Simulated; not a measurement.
# Work function of 2H-ScCl₂ bilayer

2H-ScCl₂ bilayer between vacuum on both sides (RPBE-D3(BJ), 18 × 18 k-points in the plane). The curve is the electrostatic potential energy of an electron, averaged over planes parallel to the surface; zero is the Fermi level.

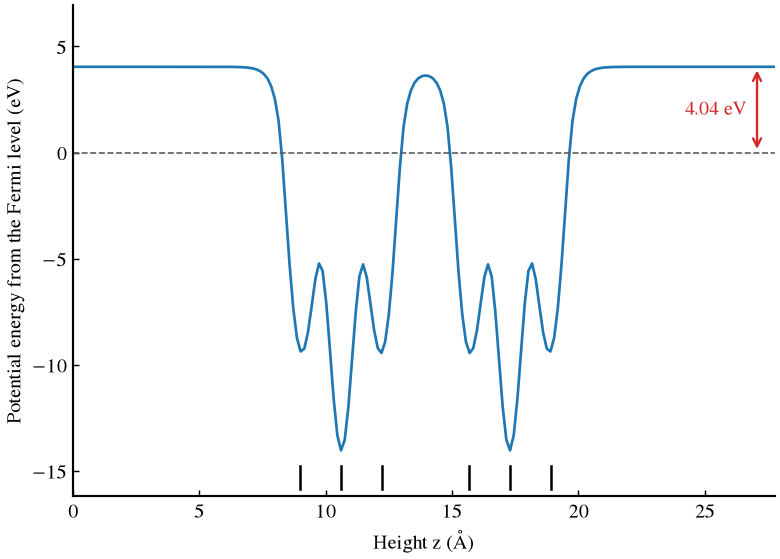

Away from the layers the potential is flat, and its height above the Fermi level is the work function: 4.04 eV on both faces. The ticks at the foot mark the six atomic layers, 9.9 Å from the first to the last. Near the atoms the curve depends on how their cores are smoothed; only its flat parts count here. Whether such a sheet can be made isn't tested here.

Values given without a source come from calculations.

Cost of the run (SCF, bands and DOS, RPBE-D3(BJ), ScCl2, 6 atoms, k-mesh 18×18×1, cutoff 420 eV): 89 s of wall time on 2 threads of Arm Neoverse N1, shared host.
